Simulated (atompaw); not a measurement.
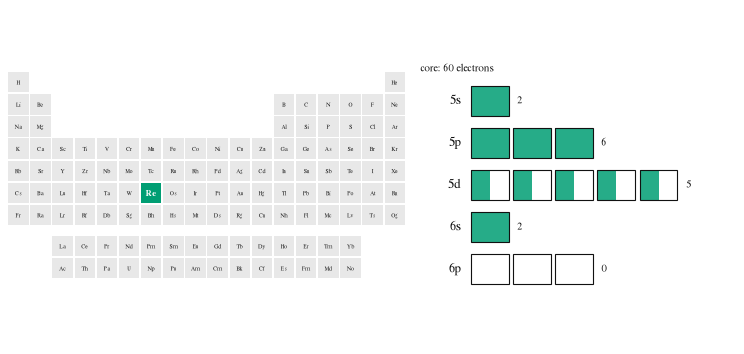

Left, the place of rhenium in the periodic table; right, the valence shells of the reference configuration: a box for each of the 2l + 1 orbitals, shaded by the share of the shell that is filled, with the electron count at the right.

## Run report: Re, pseudopotential generation

System: rhenium (Re, Z = 75), core [Kr] 4d10 4f14, reference valence 5s2 5p6 5d5 6s2 6p0, valence charge 15.
Method: PAW (atompaw) potential, PBE, scalar-relativistic, made with atompaw 4.2.0.5.

**The input**
```
Re 75
GGA-PBE scalarrelativistic loggrid 2001 logderivrange -8 5 326
6 6 5 4 0 0
6 1 0
5 2 5
0 0 0
c
c
c
c
v
v
c
c
c
v
v
c
c
v
c
2
2.40 2.00 2.15 1.90
n
n
y
1.07
n
modrrkj vanderbiltortho besselshape
bessel
1.85
1.90
1.40
2.40
2.40
1.80
```

The lines that ask for output files, and the closing END, are left off the end of the input.

Hardware: 1 CPU thread, shared host.

Run as:
```bash
atompaw < Re.input > Re.log
```

**The program's output**
```
 Completed calculations for Re (AE)

 Exchange-correlation type: GGA, Perdew-Burke-Ernzerhof

 Radial integration grid is logarithmic
 r0 =   9.1227854E-05 h =   6.8420890E-03   n =      2001 rmax =   8.0000000E+01

 Scalar relativistic calculation

 AEatom converged in  44 iterations
   nz     =  75.00
   delta  =       3.098758284764E-15

 All Electron Orbital energies:
  n  l      occupancy      energy
  1  0      2.0000000E+00 -5.2674777E+03
  2  0      2.0000000E+00 -9.1326824E+02
  3  0      2.0000000E+00 -2.1143885E+02
  4  0      2.0000000E+00 -4.4125076E+01
  5  0      2.0000000E+00 -6.2658813E+00
  6  0      2.0000000E+00 -4.3683800E-01
  2  1      6.0000000E+00 -7.9689825E+02
  3  1      6.0000000E+00 -1.7713132E+02
  4  1      6.0000000E+00 -3.2874434E+01
  5  1      6.0000000E+00 -3.4552262E+00
  6  1      0.0000000E+00 -9.6916237E-02
  3  2      1.0000000E+01 -1.3827117E+02
  4  2      1.0000000E+01 -1.8766549E+01
  5  2      5.0000000E+00 -3.9446221E-01
  4  3      1.4000000E+01 -3.1096114E+00

 Total energy
   Total                    :   -33384.45519616327510

 ---
 Completed calculations for Re (SC)

 Exchange-correlation type: GGA, Perdew-Burke-Ernzerhof

 Radial integration grid is logarithmic
 r0 =   9.1227854E-05 h =   6.8420890E-03   n =      2001 rmax =   8.0000000E+01

 Scalar relativistic calculation

 SCatom converged in   4 iterations
   nz     =  75.00
   delta  =       8.629024876353E-16

 Valence Electron Orbital energies:
  n  l      occupancy      energy
   5  0      2.0000000E+00 -6.2658813E+00
   6  0      2.0000000E+00 -4.3683800E-01
   5  1      6.0000000E+00 -3.4552262E+00
   6  1      0.0000000E+00 -9.6916237E-02
   5  2      5.0000000E+00 -3.9446221E-01

 Total energy
   Total                    :   -33384.45519616620732
   Valence                  :     -794.77454255936630

 PAW parameters:
       lmax =            2
         rc =    2.4081054225541427
        irc =         1489
   rc_shape =    2.0018989718802893
    rc_vloc =    2.1583898400365129
    rc_core =    1.9082743597007183
   Vloc: truncated form - Vps(r)=A.sin(qr)/r for r<rc
   Projector type: modified RKKJ projectors + Vanderbilt ortho.
   Bessel compensation charge shape zeroed at   2.0019E+00

 Number of basis functions     6
 No.   n  nodes  l      Energy         Cp coeff         Occ
  1    5    4    0   -0.6265881E+01  0.5559172E+00  0.2000000E+01
  2    6    5    0   -0.4368380E+00  0.1369032E+02  0.2000000E+01
  3    5    3    1   -0.3455226E+01 -0.5351910E+00  0.6000000E+01
  4    6    4    1   -0.9691624E-01 -0.6941538E+02  0.0000000E+00
  5    5    2    2   -0.3944622E+00  0.1411454E+01  0.5000000E+01
  6  999    3    2    0.1070000E+01  0.1549137E-01  0.0000000E+00

 Eigenvalues of overlap operator (in the basis of projectors):
    1        5.68095354E-02
    2        6.14629589E-01
    3        8.47638801E-01
    4        3.25986453E+00
    5        8.96611907E+00
    6        1.01621275E+03

 Orbital leakage outside PAW augmentation regions
   orb  is_core?  %out_of_sphere
   1 0    T           0.00
   2 0    T           0.00
   3 0    T           0.00
   4 0    T           0.00
   5 0    F           0.18
   6 0    F          70.71
   2 1    T           0.00
   3 1    T           0.00
   4 1    T           0.00
   5 1    F           1.22
   6 1    F          93.07
   3 2    T           0.00
   4 2    T           0.00
   5 2    F          23.60
   4 3    T           0.03

 Summary of PAW energies
   Total valence energy     :   -794.77455481081438
   Smooth energy            :     94.07604540341701
   One center               :   -888.85060021423135
   Smooth kinetic           :     44.00520686083960
   Vloc energy              :     42.92365713625307
   Smooth exch-corr         :    -16.82963502602214
   One-center xc            :   -643.91163401118695
```

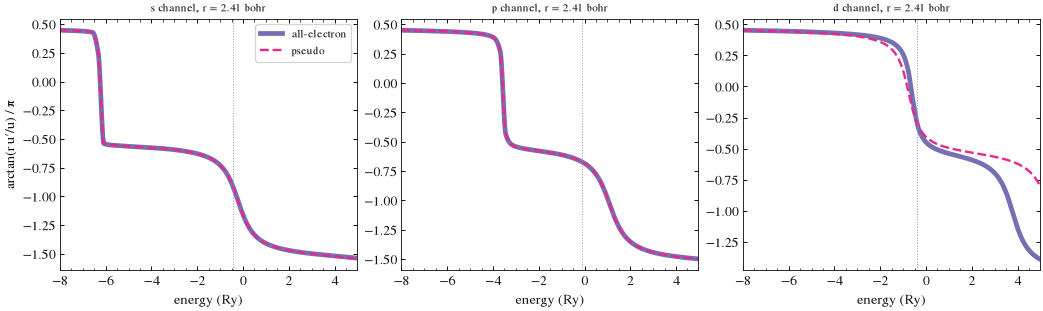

Unwrapped phase arctan(r u′/u) in units of π against energy, all-electron (solid) and pseudo (dashed); the pseudo phase is matched to the all-electron one at the reference energy. Here u = r R(r). A near-vertical step is a level narrower than the spacing of the points behind the curves. The dotted line marks the reference energy of the channel.

- Ghost states: Going away from the reference energies, the phases part by more than π/2 in: d at about 4.0 Ry (above its reference energy, pseudo phase higher). Such a step is either a state that only one of the two atoms has or an ordinary level shifted in energy. The separate test gives: no ghost state below the valence levels in the s, p, d, f channels.
- First channel to depart above its reference energy: the d channel: its phase error passes 0.05 rad 0.0 Ry above its reference energy, while s stays within 0.05 rad to the top of the range.

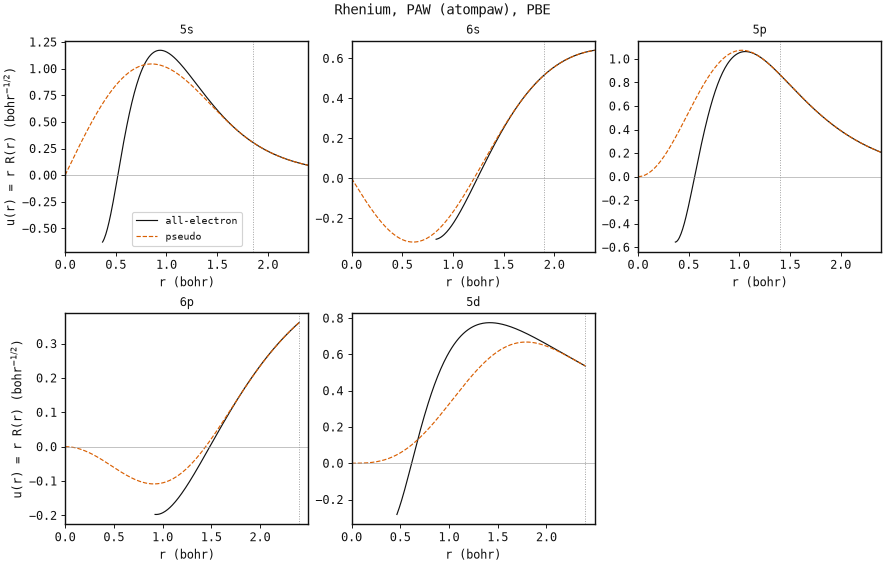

Pseudo-waves (dashed) against the all-electron radial functions (solid). Dotted lines mark the matching radii. The innermost oscillations of some all-electron curves aren't drawn. Pseudo-waves: 5s has no node; 6s has a node at about 1.2 bohr; 5p has no node; 6p has a node at about 1.4 bohr; 5d has no node. A node in 6s and 6p is allowed, since a lower shell of the same l is also in the valence.

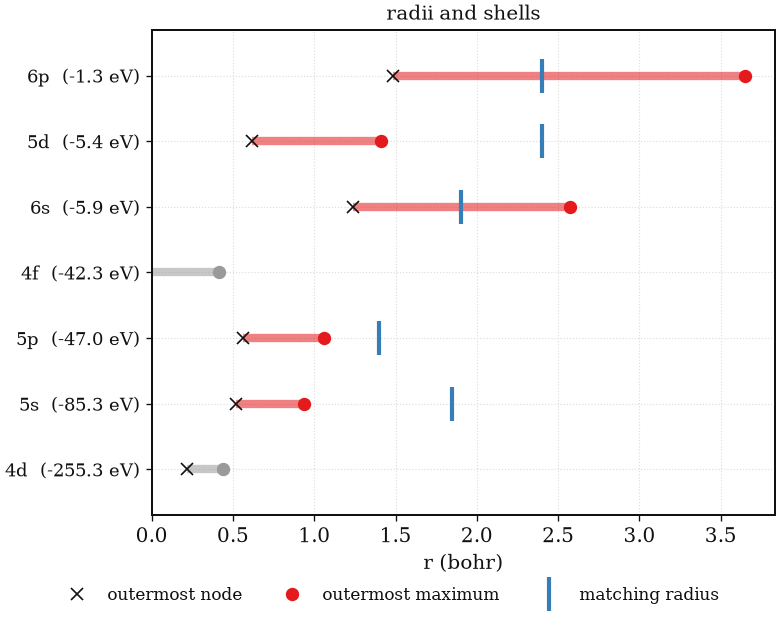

Outer shells of the all-electron reference atom: each bar runs from the outermost node (or the nucleus) to the outermost maximum of u(r); the tick is the radius chosen for the pseudo-wave. Shells without a tick have no pseudo-wave of their own. Levels, nodes and maxima are from ld1.x, scalar-relativistic.

- Radii against the shells: 5s: 1.85 bohr, outside the maximum; 5p: 1.40 bohr, outside the maximum; 6s: 1.90 bohr, between node and maximum; 5d: 2.40 bohr, outside the maximum; 6p: 2.40 bohr, between node and maximum.

**Summary**

- outcome: generated
- cutoffs needed: 30 Ry and 50 Ry (the cutoffs, on a coarse ladder, from which the occupation-weighted sum of valence levels, in a spherical-Bessel basis at the reference potential, stays within 10 and 1 mRy of its value at 400 Ry); ghost states and empty shells don't enter this sum
- ghost test: no ghost state below the valence levels in the s, p, d, f channels (spherical-Bessel basis up to 400 Ry, 20 bohr box)
- lowest eigenvalue of the overlap operator S in a Bessel basis (separate test): 0.11 (d channel)
- overlap eigenvalues printed by atompaw (projector basis): 0.0568, 0.615, 0.848, 3.26, 8.97, 1.02e+03
- share of each valence orbital outside the PAW sphere: 5s 0 %, 6s 71 %, 5p 1 %, 6p 93 %, 5d 24 %
- range over which the phases arctan(r u′/u) at the test radius agree within 0.05 rad (a looser test near the poles than one of phase shifts): s: over the whole range computed; p: over the whole range computed; d: between about -0.4 and -0.4 Ry
- valence energy, all-electron and PAW: −794.7745 and −794.7746 Ry
- wall time: 17 s
